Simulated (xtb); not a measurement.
**ZnSiH3OF (SMILES F[SiH2][O][ZnH]) at GFN2-xTB**

What is the vertical ionisation energy of ZnSiH3OF at GFN2-xTB? 

Program for the calculation: xtb 6.7.1.

19 further runs of the same task are left out: 19 set aside as unsound or not needed.

**1. The structure to begin with**

The species is ZnSiH3OF (7 atoms), meant as a singlet with charge 0. SMILES: `F[SiH2][O][ZnH]`. The shape is that of a PBE0-D4/def2-TZVP optimisation. This is one conformer, not always the lowest.

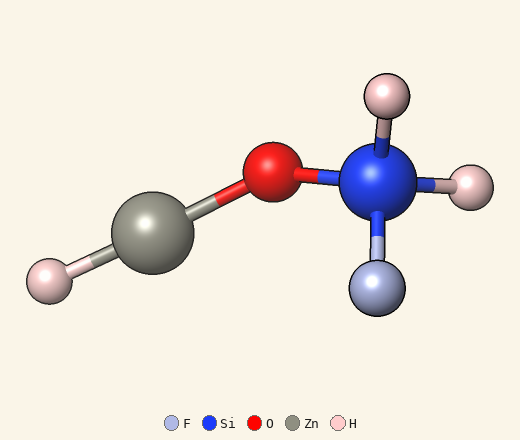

Viewed from a chosen angle; fluorine light blue, silicon blue, oxygen red, zinc grey, hydrogen pink.

**2. Energy and forces at GFN2-xTB**

Contents of .CHRG:

```
0
```

Contents of .UHF:

```
0
```

Contents of in.coord:

```
$coord angs
    -0.2509000    -0.3010000    -1.8800000  F
     0.0407000     0.8293000    -0.7774000  Si
     0.0940000     0.1767000     0.6852000  O
    -0.0321000    -1.3443000     1.5878000  Zn
     1.3446000     1.4358000    -1.1395000  H
    -1.0662000     1.8102000    -0.8842000  H
    -0.1300000    -2.6067000     2.4082000  H
$end
```

On the command line:

```sh
$ xtb in.coord --json --grad --gfn2 | tee xtb.out
```

The log of the run:

```text
* xtb version 6.7.1
[...]
          :  # basis functions                  25          :
[...]
          :  # electrons                        22          :
[...]
          :  Hamiltonian                  GFN2-xTB          :
[...]
          :  net charge                          0          :
          :  unpaired electrons                  0          :
[...]
   *** convergence criteria satisfied after 12 iterations ***
[...]
         ::                     SUMMARY                     ::
         :::::::::::::::::::::::::::::::::::::::::::::::::::::
         :: total energy             -12.741284167624 Eh    ::
         :: gradient norm              0.029652198702 Eh/a0 ::
         :: HOMO-LUMO gap              4.644840706230 eV    ::
         ::.................................................::
         :: SCC energy               -12.791316558164 Eh    ::
         :: -> isotropic ES            0.101784874933 Eh    ::
         :: -> anisotropic ES          0.003632065530 Eh    ::
         :: -> anisotropic XC          0.001261723521 Eh    ::
         :: -> dispersion             -0.003558912579 Eh    ::
         :: repulsion energy           0.050032390540 Eh    ::
         :: add. restraining           0.000000000000 Eh    ::
         :: total charge               0.000000000000 e     ::
         :::::::::::::::::::::::::::::::::::::::::::::::::::::
[...]
        11        2.0000           -0.4040917             -10.9959 (HOMO)
        12                         -0.2333969              -6.3511 (LUMO)
[...]
     #   Z          covCN         q      C6AA      α(0)
     1   9 F        0.705    -0.292    12.242     4.131
     2  14 Si       3.377     0.579   106.981    20.482
     3   8 O        1.505    -0.463    22.241     6.360
     4  30 Zn       1.698     0.315   121.365    21.520
     5   1 H        0.912    -0.081     4.947     3.479
     6   1 H        0.912    -0.081     4.938     3.476
     7   1 H        0.886     0.023     2.694     2.569
[...]
molecular dipole:
                 x           y           z       tot (Debye)
 q only:        0.033      -0.491       0.947
   full:        0.037      -0.376       0.837       2.335
molecular quadrupole (traceless):
[...]
          | TOTAL ENERGY              -12.741284167624 Eh   |
          | GRADIENT NORM               0.029652198702 Eh/α |
          | HOMO-LUMO GAP               4.644840706230 eV   |
           -------------------------------------------------
[...]
```

Standard error:

```text
normal termination of xtb
```

Wall time 0.039 s (1 thread of Intel Xeon Platinum 8488C (Sapphire Rapids), shared host).

**3. The doublet cation**

Contents of coord:

```
$coord angs
    -0.2509000    -0.3010000    -1.8800000  F
     0.0407000     0.8293000    -0.7774000  Si
     0.0940000     0.1767000     0.6852000  O
    -0.0321000    -1.3443000     1.5878000  Zn
     1.3446000     1.4358000    -1.1395000  H
    -1.0662000     1.8102000    -0.8842000  H
    -0.1300000    -2.6067000     2.4082000  H
$end
```

On the command line:

```sh
$ xtb coord -c 1 -u 1 --grad --gfn2 > coord.out
```

The log of the run:

```text
* xtb version 6.7.1
[...]
          :  # basis functions                  25          :
[...]
          :  # electrons                        21          :
[...]
          :  Hamiltonian                  GFN2-xTB          :
[...]
          :  net charge                          1          :
          :  unpaired electrons                  1          :
[...]
   *** convergence criteria satisfied after 15 iterations ***
[...]
         ::                     SUMMARY                     ::
         :::::::::::::::::::::::::::::::::::::::::::::::::::::
         :: total energy             -12.219365184605 Eh    ::
         :: gradient norm              0.063577426786 Eh/a0 ::
         :: HOMO-LUMO gap              5.895456905550 eV    ::
         ::.................................................::
         :: SCC energy               -12.269397575146 Eh    ::
         :: -> isotropic ES            0.186401788979 Eh    ::
         :: -> anisotropic ES         -0.003653694934 Eh    ::
         :: -> anisotropic XC          0.003305695029 Eh    ::
         :: -> dispersion             -0.002664448615 Eh    ::
         :: repulsion energy           0.050032390540 Eh    ::
         :: add. restraining           0.000000000000 Eh    ::
         :: total charge               1.000000000000 e     ::
         :::::::::::::::::::::::::::::::::::::::::::::::::::::
[...]
        11        1.0015           -0.6415986             -17.4588 (HOMO)
        12                         -0.4249446             -11.5633 (LUMO)
[...]
     #   Z          covCN         q      C6AA      α(0)
     1   9 F        0.705    -0.182    11.059     3.927
     2  14 Si       3.377     0.611   106.122    20.400
     3   8 O        1.505    -0.330    19.665     5.980
     4  30 Zn       1.698     0.362   120.737    21.464
     5   1 H        0.912     0.189     1.156     1.682
     6   1 H        0.912     0.190     1.153     1.680
     7   1 H        0.886     0.159     1.335     1.808
[...]
molecular dipole:
                 x           y           z       tot (Debye)
 q only:        0.112       0.408       0.407
   full:        0.159       1.029      -0.009       2.647
molecular quadrupole (traceless):
[...]
          | TOTAL ENERGY              -12.219365184605 Eh   |
          | GRADIENT NORM               0.063577426786 Eh/α |
          | HOMO-LUMO GAP               5.895456905550 eV   |
           -------------------------------------------------
[...]
```

Standard error:

```text
normal termination of xtb
```

Run time: 0.042 s. Hardware: 1 thread of Intel Xeon Platinum 8488C (Sapphire Rapids), shared host.

**4. Summary of results**

At GFN2-xTB:

```
                                          quantity         value
                    singlet ZnSiH3OF: total energy  -12.74128 Eh
                   singlet ZnSiH3OF: dipole moment        2.33 D
                     singlet ZnSiH3OF: HOMO energy     -11.00 eV
                     singlet ZnSiH3OF: LUMO energy      -6.35 eV
                   singlet ZnSiH3OF: HOMO–LUMO gap       4.64 eV
               singlet ZnSiH3OF: dispersion energy  -9.34 kJ/mol
        singlet ZnSiH3OF: largest force on an atom    1.037 eV/Å
  singlet ZnSiH3OF: mean polarisability (D4 model)    62.0 bohr³
                      doublet cation: total energy  -12.21937 Eh
       doublet cation: HOMO energy (partly filled)     -17.46 eV
                       doublet cation: LUMO energy     -11.56 eV
                 doublet cation: dispersion energy  -7.00 kJ/mol
          doublet cation: largest force on an atom    2.339 eV/Å
    doublet cation: mean polarisability (D4 model)    56.9 bohr³
vertical ionisation energy (to the doublet cation)     14.202 eV
```

**Reading.** Removing an electron at fixed nuclei costs 14.20 eV (328 kcal/mol). The largest force (singlet ZnSiH3OF) is 1.04 eV/Å: the shape isn't a stationary point for this species at this level. No empirical shift is applied, and without it xTB methods put this difference several eV too high. Mulliken charges (singlet ZnSiH3OF) run from -0.46 on O3 to +0.58 on Si2. Mulliken charges (doublet cation) run from -0.33 on O3 to +0.61 on Si2.
